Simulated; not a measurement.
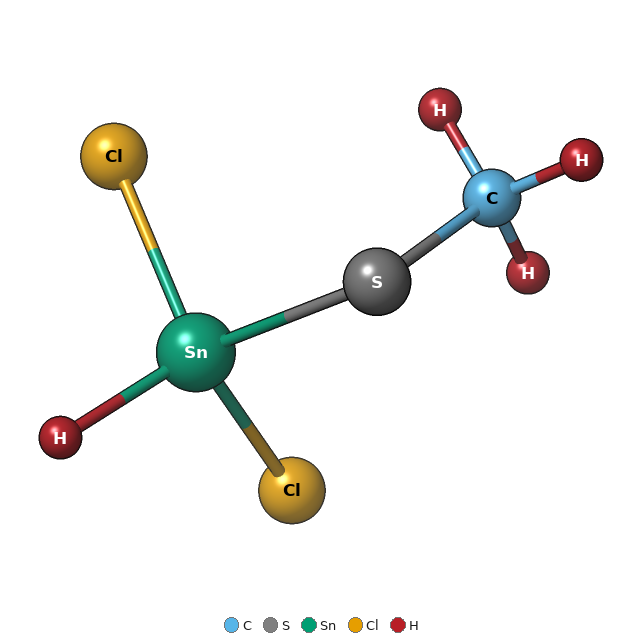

Starting geometry of the run.

The calculation was set up as follows.

```yaml
crystal:
  periodic: [false, false, false]
  atoms:
    - {symbol: C, position_ang: [0.913347, -1.112771, -0.769320]}
    - {symbol: S, position_ang: [0.812149, -0.810680, 1.021538]}
    - {symbol: Sn, position_ang: [-0.747323, 0.962085, 1.005700]}
    - {symbol: Cl, position_ang: [-2.667236, 0.251040, -0.090211]}
    - {symbol: Cl, position_ang: [0.070939, 2.655432, -0.356556]}
    - {symbol: H, position_ang: [1.285437, -0.234005, -1.294015]}
    - {symbol: H, position_ang: [1.623702, -1.929981, -0.892108]}
    - {symbol: H, position_ang: [-0.052780, -1.415750, -1.170300]}
    - {symbol: H, position_ang: [-1.149834, 1.588430, 2.528173]}
basis:
  gaussian: {orbitals: def2-SVP}
hamiltonian: {xc: {name: PBE}, dispersion: d4}
md: {timestep: 1 fs, n_steps: 30, ensemble: nvt_langevin, temperature: 1000, initial_velocities: maxwell_boltzmann, friction: 0.01, seed: 580}
```

Command:

```sh
dft run in.yaml --threads 2 --pin off --events-out ev --progress --plain --max-ram 32768MiB --backend cpu
```

Result (its end):

```
mean field -42788.15668959 eV, -1572.4357554882 hartree, gradient 1.1e-5 eV, S^2 0.000000; 1 other end points of the search recorded, 0 dependent functions left out
the calculation of the forces begins
reference -42788.15672814 eV, -1572.4357569048 hartree; 41, 41 occupied and 73, 73 virtual orbitals, 1276 factors
md step    30: t =    30.00 fs  T =   549.2 K  F+E_penalty+E_count = -42788.46591128 eV  E_kin = 0.638917 eV  (29 SCF iters, 3 dispersion substeps)
Total energy: -42788.46594982 eV, -1572.4471205921 hartree
Atom 0 at     0.918783    -1.015109    -0.642985 Å, force    -0.891142    -2.850890    -1.354887 eV/Å
Atom 1 at     0.832989    -0.771556     1.119880 Å, force     0.257242     0.107418     1.162843 eV/Å
Atom 2 at    -0.808744     0.892683     0.969281 Å, force    -0.616150     1.247392     0.086982 eV/Å
Atom 3 at    -2.746962     0.207554    -0.215181 Å, force     0.102601    -0.098771    -0.108544 eV/Å
Atom 4 at     0.265877     2.554391    -0.418836 Å, force    -0.322045    -0.290528     0.222576 eV/Å
Atom 5 at     0.729668    -0.157937    -1.335734 Å, force     0.707892    -0.018428     0.427554 eV/Å
Atom 6 at     1.892367    -1.592326    -0.742668 Å, force    -0.574787     0.860877    -0.566198 eV/Å
Atom 7 at     0.091763    -1.803711    -0.903987 Å, force     1.140418     1.077843     0.149741 eV/Å
Atom 8 at    -1.471308     1.633294     2.385671 Å, force     0.195970    -0.034914    -0.020068 eV/Å
Dipole moment:     0.170135    -0.286641     0.207190 e Å
```

The run converged.

Run time: the calculation behind this (9 atoms in its input) took 2.2 min (wall time) on 2 threads (processor not recorded). The program was a development build.
